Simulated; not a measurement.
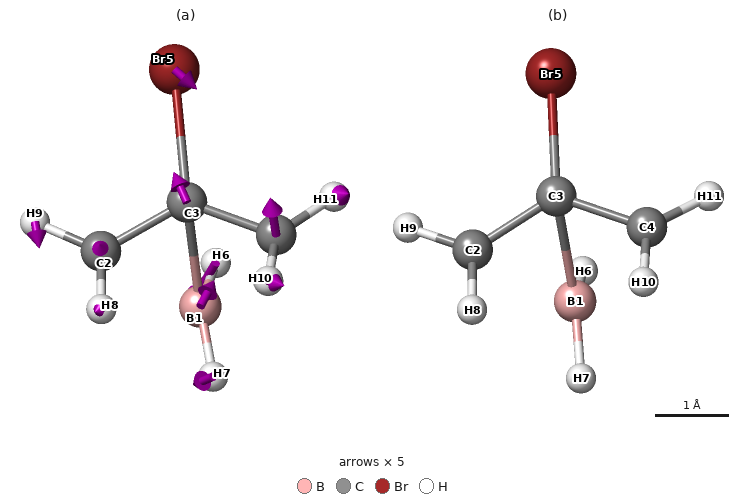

The structure of C$_{3}$H$_{6}$BBr (charge +1, multiplicity 2) before (left) and after (right) a relaxation, at one scale. The purple arrows give the displacements, 5 times their true length.

The picture is a ball-and-stick view, seen at a tilt.

Method: UKS BHLYP/pcseg-2.

Input file:
```yaml
crystal:
  periodic: [false, false, false]
  atoms:
    - {symbol: B, position_ang: [-1.079257, 0.035100, -0.266081]}
    - {symbol: C, position_ang: [0.000819, -0.163974, 1.252488]}
    - {symbol: C, position_ang: [0.663336, 0.021836, 0.066176]}
    - {symbol: C, position_ang: [0.538921, -0.644645, -1.095868]}
    - {symbol: Br, position_ang: [1.674508, 1.840456, 0.042526]}
    - {symbol: H, position_ang: [-1.111140, 1.175208, -0.664646]}
    - {symbol: H, position_ang: [-1.645404, -0.880312, -0.348778]}
    - {symbol: H, position_ang: [-0.287860, -1.189424, 1.383995]}
    - {symbol: H, position_ang: [-0.012437, 0.608084, 2.059578]}
    - {symbol: H, position_ang: [0.427107, -1.635805, -0.838507]}
    - {symbol: H, position_ang: [0.784288, -0.085456, -1.979255]}
basis:
  gaussian: {orbitals: pcseg-2, final_grid: {core_spheres: 20, valence_spheres: 16, degree: 47}}
total_charge: 1
magnetization: {spin_polarized: true, initial_magnetization: 1}
hamiltonian: {xc: {name: BHLYP}}
relax: {f_tol: 0.0001, max_steps: 2}
output: {forces: true}
```

Command:
```bash
dft run in.yaml --threads 4 --pin off --events-out ev --progress --plain --max-ram 10444MiB
```

Question: What changed between the two?

Answer: The relaxation stopped without meeting its thresholds, so the last structure isn't shown to be converged. The input was poor on purpose: steps. H6 moves most after the best rigid fit: 0.20 Å. Largest moves by element: H 0.20 Å, C 0.14 Å, B 0.10 Å, Br 0.09 Å. Among the contacts that change: C3–Br5 2.081 → 1.932 Å, B1–H7 1.080 → 1.147 Å, C3–C4 1.345 → 1.387 Å, C4–H10 1.030 → 1.071 Å. Among the angles between lasting bonds that change: C3–B1–H6 95.4° → 105.5°, H6–B1–H7 139.6° → 130.6°, H10–C4–H11 137.0° → 129.6°. After 1 geometry step the energy has fallen by 1.186 eV. Largest force component: 5.7 eV/Å at the start, 2.5 eV/Å at the end. Cost: 32 s on 4 threads of Arm Neoverse V1, on a shared host.
